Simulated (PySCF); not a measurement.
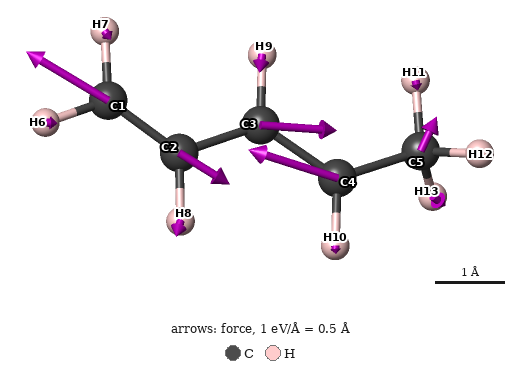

Starting geometry of C₅H₈ with the computed forces as purple arrows. The picture is a ball-and-stick view, seen at a tilt.

The start comes from GFN2-xTB. Its atoms were then displaced at random by about 0.01 Å.

Level of theory: PBE0-D3(BJ)/def2-TZVP geometry optimisation, gas phase (PySCF). 

What follows when this structure is relaxed?

Answer. It isn't relaxed: the largest force vector, on C4, is 2.91 eV/Å. The final displacements follow the starting forces only in part (cosine between the two patterns 0.48). The energy falls by 13.4 kJ/mol in 8 geometry steps. H13 moves most after the best rigid fit: 0.062 Å. By element the largest moves are H 0.062 Å, C 0.038 Å. Among the contacts that change: C3–C4 1.372 → 1.335 Å, C4–C5 1.452 → 1.487 Å, C1–C2 1.299 → 1.333 Å, C3–H9 1.107 → 1.089 Å. Among the angles between lasting bonds that change: H6–C1–H7 114.0° → 117.2°, H12–C5–H13 109.2° → 106.4°, C1–C2–H8 121.3° → 119.3°.

Timing: the PBE0-D3(BJ)/def2-TZVP geometry optimisation behind this (13 atoms in its input) took 6.6 min of wall time on 2 threads of Intel Xeon at 2.5 GHz, with a peak memory of 0.99 GiB. The host was shared with other jobs, which can slow a run.
